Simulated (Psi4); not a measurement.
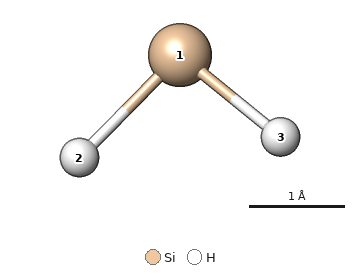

Figure 1. The structure as given in the input (ball-and-stick view, seen at an oblique angle; atoms are numbered from 1 in the order of the input). Bond lengths as drawn: H–Si 1.53 Å.

## Single-point calculation, with input and output: SiH₂ (charge −1)

System: SiH₂, charge −1, multiplicity 2.
Method: wB97X-V/aug-cc-pVTZ, UKS (Psi4 1.11).

The geometry is that of the parent species in another charge or spin state. The geometry comes from this level: PBE0-D4/def2-TZVP.

**Input file (h2si.json)**
```
{
  "schema_name": "qcschema_input",
  "schema_version": 1,
  "molecule": {
    "schema_name": "qcschema_molecule",
    "schema_version": 2,
    "symbols": ["Si", "H", "H"],
    "geometry": [-0.92823347, 0.88552566, -0.4036455, 1.58793686, 1.09339554, 0.9873819, -0.65970339, -1.9789212, -0.5837364],
    "molecular_charge": -1,
    "molecular_multiplicity": 2,
    "fix_symmetry": "c1"
  },
  "driver": "energy",
  "model": {
    "method": "wb97x-v",
    "basis": "aug-cc-pVTZ"
  },
  "keywords": {
    "reference": "uks",
    "puream": true,
    "e_convergence": 1e-09,
    "d_convergence": 1e-08,
    "scf_type": "pk",
    "dft_radial_points": 99,
    "dft_spherical_points": 590,
    "maxiter": 100
  }
}
```

Launched with:
```bash
psi4 --qcschema h2si.json -n 1 --memory 2200MB
```

**Log**
```
Psi4 1.11 release

   => Loading Basis Set <=

    Name: AUG-CC-PVTZ
    Role: ORBITAL
    Keyword: BASIS

         ---------------------------------------------------------
                                   SCF
                              UKS Reference
                        1 Threads,   2098 MiB Core
         ---------------------------------------------------------

  ==> Geometry <==

    Molecular point group: c1
    Full point group: Cs

    Geometry (in Bohr), charge = -1, multiplicity = 2:

       Center              X                  Y                   Z               Mass
    ------------   -----------------  -----------------  -----------------  -----------------
         SI          -0.101645955390     0.089712837098    -0.000000000000    27.976926534650
         H            2.773356345682     0.298619545863     0.000000000000     1.007825032230
         H            0.048305486021    -2.789021522844    -0.000000000000     1.007825032230

  Running in c1 symmetry.

  Rotational constants: A =      7.86762  B =      7.04414  C =      3.71657 [cm^-1]
  Rotational constants: A = 235865.19166  B = 211177.93881  C = 111419.95395 [MHz]
  Nuclear repulsion =    9.956246047361175

  Charge       = -1
  Multiplicity = 2
  Electrons    = 17
  Nalpha       = 9
  Nbeta        = 8

  ==> Algorithm <==

  SCF Algorithm Type is PK.
  DIIS enabled.
  MOM disabled.
  Fractional occupation disabled.
  Guess Type is SAD.
  Energy threshold   = 1.00e-09
  Density threshold  = 1.00e-08
  Integral threshold = 1.00e-12

  ==> Primary Basis <==

  Basis Set: AUG-CC-PVTZ
    Blend: AUG-CC-PVTZ
    Number of shells: 34
    Number of basis functions: 96
    Number of Cartesian functions: 109
    Spherical Harmonics?: true
    Max angular momentum: 3

  ==> DFT Potential <==

   => LibXC <=

    Version 7.1.2

   => Composite Functional: WB97X-V <=

    wB97X-V Hyb-GGA Exchange-Correlation Functional

    Deriv               =              1
    GGA                 =           TRUE
    Meta                =          FALSE

    Exchange Hybrid     =           TRUE
    MP2 Hybrid          =          FALSE

   => Exchange-Correlation Functionals <=

    1.0000   wB97X-V range-separated functional

   => Exact (HF) Exchange <=

    0.8330            HF,LR [omega = 0.3000]
    0.1670               HF

   => LibXC Density Thresholds  <==

    XC_HYB_GGA_XC_WB97X_V:  1.00E-14

   => VV10 Non-Local Parameters <=

    VV10 B              =     6.0000E+00
    VV10 C              =     1.0000E-02

   => Molecular Quadrature <=

    Radial Scheme          =       TREUTLER
    Pruning Scheme         =           NONE
    Nuclear Scheme         =       TREUTLER

    Blocking Scheme        =         OCTREE
    BS radius alpha        =              1
    Pruning alpha          =              1
    Radial Points          =             99
    Spherical Points       =            590
    Total Points           =         171165
    Total Blocks           =           1330
    Max Points             =            256
    Max Functions          =             96
    Weights Tolerance      =       1.00E-15

  ==> Integral Setup <==

  Using in-core PK algorithm.
   Calculation information:
      Number of atoms:                   3
      Number of AO shells:              34
      Number of primitives:             86
      Number of atomic orbitals:       109
      Number of basis functions:        96

      Integral cutoff                 1.00e-12
      Number of threads:                 1

  Performing in-core PK
  Using 32524488 doubles for integral storage.
  We computed 177310 shell quartets total.
  Whereas there are 177310 unique shell quartets.

  Computing range-separated integrals for PK
  We computed 177310 wK shell quartets total.
  Whereas there are 177310 wK unique shell quartets.

  ==> DiskJK: Disk-Based J/K Matrices <==

    J tasked:                  Yes
    K tasked:                  Yes
    wK tasked:                 Yes
    Omega:               3.000E-01
    Memory [MiB]:             1098
    Schwarz Cutoff:          1E-12

  Cached 100.0% of DFT collocation blocks in 0.464 [GiB].

  Minimum eigenvalue in the overlap matrix is 3.3592317786E-04.
  Reciprocal condition number of the overlap matrix is 5.1459527048E-05.
    Using symmetric orthogonalization.

  ==> Pre-Iterations <==

  SCF Guess: Superposition of Atomic Densities via on-the-fly atomic UHF (no occupation information).

   -------------------------
    Irrep   Nso     Nmo
   -------------------------
     A         96      96
   -------------------------
    Total      96      96
   -------------------------

  ==> Iterations <==

                        Total Energy        Delta E     RMS |[F,P]|

   @UKS iter SAD:  -290.02300190893050   -2.90023e+02   0.00000e+00
   @UKS iter   1:  -290.54055386135491   -5.17552e-01   3.20208e-03 ADIIS/DIIS
   @UKS iter   2:  -290.59688608034679   -5.63322e-02   1.66297e-03 ADIIS/DIIS
   @UKS iter   3:  -290.60539124115689   -8.50516e-03   1.53991e-04 ADIIS/DIIS
   @UKS iter   4:  -290.60581750369516   -4.26263e-04   5.74612e-05 DIIS
   @UKS iter   5:  -290.60593413900625   -1.16635e-04   1.59409e-05 DIIS
   @UKS iter   6:  -290.60594522862232   -1.10896e-05   4.89141e-06 DIIS
   @UKS iter   7:  -290.60594650507556   -1.27645e-06   1.38535e-06 DIIS
   @UKS iter   8:  -290.60594660098923   -9.59137e-08   3.22594e-07 DIIS
   @UKS iter   9:  -290.60594660619228   -5.20305e-09   9.24859e-08 DIIS
   @UKS iter  10:  -290.60594660658825   -3.95971e-10   2.81023e-08 DIIS
   @UKS iter  11:  -290.60594660661832   -3.00702e-11   7.41424e-09 DIIS
  Energy and wave function converged.

  ==> Post-Iterations <==

   Electrons on quadrature grid:
      Nalpha   =    9.0000087419 ; deviation = 8.742e-06
      Nbeta    =    8.0000011084 ; deviation = 1.108e-06
      Ntotal   =   17.0000098504 ; deviation = 9.850e-06

   @Spin Contamination Metric:   6.033158405E-03
   @S^2 Expected:                7.500000000E-01
   @S^2 Observed:                7.560331584E-01
   @S   Expected:                5.000000000E-01
   @S   Observed:                5.000000000E-01

    Orbital Energies [Eh]
    ---------------------

    Alpha Occupied:

       1A    -65.906978     2A     -5.142348     3A     -3.496306
       4A     -3.491902     5A     -3.489244     6A     -0.398158
       7A     -0.200169     8A     -0.108197     9A     -0.039825

    Alpha Virtual:

      10A      0.148618    11A      0.177437    12A      0.183877
      13A      0.185506    14A      0.204441    15A      0.279470
      16A      0.290723    17A      0.295415    18A      0.300124
      19A      0.300426    20A      0.308315    21A      0.398657
      22A      0.412702    23A      0.423864    24A      0.428471
      25A      0.470743    26A      0.470990    27A      0.484392
      28A      0.510142    29A      0.608634    30A      0.621716
      31A      0.627009    32A      0.634725    33A      0.639518
      34A      0.647616    35A      0.661461    36A      0.697371
      37A      0.737770    38A      0.750334    39A      0.755506
      40A      0.770573    41A      0.778034    42A      0.782252
      43A      0.811861    44A      0.838378    45A      0.956225
      46A      1.040083    47A      1.132837    48A      1.142317
      49A      1.143295    50A      1.144835    51A      1.207515
      52A      1.223397    53A      1.231325    54A      1.299419
      55A      1.318786    56A      1.357289    57A      1.390544
      58A      1.401475    59A      1.439125    60A      1.460265
      61A      1.491495    62A      1.527644    63A      1.529867
      64A      1.549721    65A      1.567003    66A      1.603914
      67A      1.654986    68A      1.675998    69A      1.782214
      70A      1.915213    71A      1.945114    72A      2.004307
      73A      2.018795    74A      2.242937    75A      2.739641
      76A      2.918167    77A      3.034026    78A      3.062405
      79A      3.418323    80A      3.981494    81A      3.995752
      82A      4.019190    83A      4.070314    84A      4.123065
      85A      4.161986    86A      4.197880    87A      4.198720
      88A      4.338138    89A      4.385361    90A      4.387572
      91A      4.403438    92A      4.420288    93A      4.517253
      94A      4.572109    95A      5.002863    96A      5.791769

    Beta Occupied:

       1A    -65.904962     2A     -5.140156     3A     -3.490467
       4A     -3.488771     5A     -3.487940     6A     -0.375812
       7A     -0.196948     8A     -0.094897

    Beta Virtual:

       9A      0.153096    10A      0.172109    11A      0.179924
      12A      0.186303    13A      0.188912    14A      0.250474
      15A      0.287108    16A      0.291252    17A      0.301189
      18A      0.306197    19A      0.306990    20A      0.309466
      21A      0.398264    22A      0.419425    23A      0.425872
      24A      0.430974    25A      0.473692    26A      0.473900
      27A      0.491207    28A      0.509947    29A      0.628732
      30A      0.631136    31A      0.637028    32A      0.643570
      33A      0.645464    34A      0.649428    35A      0.659333
      36A      0.698942    37A      0.740335    38A      0.755087
      39A      0.755208    40A      0.775014    41A      0.780398
      42A      0.784752    43A      0.811910    44A      0.846317
      45A      0.958086    46A      1.041173    47A      1.132716
      48A      1.142527    49A      1.143501    50A      1.145124
      51A      1.209091    52A      1.224956    53A      1.232033
      54A      1.301538    55A      1.318824    56A      1.358631
      57A      1.396483    58A      1.409696    59A      1.441221
      60A      1.468360    61A      1.496781    62A      1.539448
      63A      1.545015    64A      1.552297    65A      1.572589
      66A      1.616697    67A      1.671208    68A      1.689719
      69A      1.798027    70A      1.916619    71A      1.956101
      72A      2.006765    73A      2.021616    74A      2.244647
      75A      2.752507    76A      2.920453    77A      3.035108
      78A      3.062477    79A      3.419512    80A      3.981804
      81A      3.995895    82A      4.019680    83A      4.070934
      84A      4.122970    85A      4.164054    86A      4.199805
      87A      4.201051    88A      4.337823    89A      4.385784
      90A      4.387404    91A      4.403676    92A      4.419518
      93A      4.516626    94A      4.572541    95A      5.003407
      96A      5.794701

    Final Occupation by Irrep:
              A
    DOCC [     8 ]
    SOCC [     1 ]
    NA   [     9 ]
    NB   [     8 ]

  @UKS Final Energy:  -290.60594660661832

   => Energetics <=

    Nuclear Repulsion Energy =              9.9562460473611747
    One-Electron Energy =                -425.8080587474427716
    Two-Electron Energy =                 141.2191563381702508
    DFT Exchange-Correlation Energy =     -16.0438835234371595
    Empirical Dispersion Energy =           0.0000000000000000
    VV10 Nonlocal Energy =                  0.0705932787302121
    Total Energy =                       -290.6059466066183177

  UHF NO Occupations:
  HONO-2 :    7  A 1.9999080
  HONO-1 :    8  A 1.9971514
  HONO-0 :    9  A 1.0000000
  LUNO+0 :   10  A 0.0028486
  LUNO+1 :   11  A 0.0000920
  LUNO+2 :   12  A 0.0000796
  LUNO+3 :   13  A 0.0000003

Computation Completed

Properties will be evaluated at   0.000000,   0.000000,   0.000000 [a0]

Properties computed using the SCF density matrix

 Multipole Moments:

 ------------------------------------------------------------------------------------
     Multipole            Electronic (a.u.)      Nuclear  (a.u.)        Total (a.u.)
 ------------------------------------------------------------------------------------

 L = 1.  Multiply by 2.5417464519 to convert [e a0] to [Debye]
 Dipole X            :         -1.3216085            1.3986185            0.0770099
 Dipole Y            :          1.1664925           -1.2344223           -0.0679298
 Dipole Z            :         -0.0000000            0.0000000           -0.0000000
 Magnitude           :                                                    0.1026888

 ------------------------------------------------------------------------------------

	total time  =         48 seconds =       0.80 minutes

    Psi4 run time: 0:00:48.88
```

**File result.json**
```
{
 "driver": "energy",
 "model": {
  "method": "wb97x-v",
  "basis": "aug-cc-pVTZ"
 },
 "success": true,
 "return_result": -290.6059466066183,
 "properties": {
  "calcinfo_nbasis": 96,
  "calcinfo_nmo": 96,
  "calcinfo_nalpha": 9,
  "calcinfo_nbeta": 8,
  "calcinfo_natom": 3,
  "nuclear_repulsion_energy": 9.956246047361175,
  "return_energy": -290.6059466066183,
  "scf_one_electron_energy": -425.8080587474428,
  "scf_two_electron_energy": 141.21915633817025,
  "scf_vv10_energy": 0.0705932787302121,
  "scf_xc_energy": -16.04388352343716,
  "scf_dipole_moment": [0.07700992243911209, -0.06792976608349854, -3.511888004406004e-14],
  "scf_total_energy": -290.6059466066183,
  "scf_iterations": 11
 }
}
```

**Summary**

| quantity | value |
| --- | --- |
| outcome | converged |
| total energy | −290.605947 hartree |
| basis functions | 96 |
| ⟨S²⟩ | 0.756 |
| hardware | 1 thread of AMD EPYC (Zen 3), 192 GiB of memory available, shared host |
| wall time | 51 s |
| peak memory | 1.1 GiB |
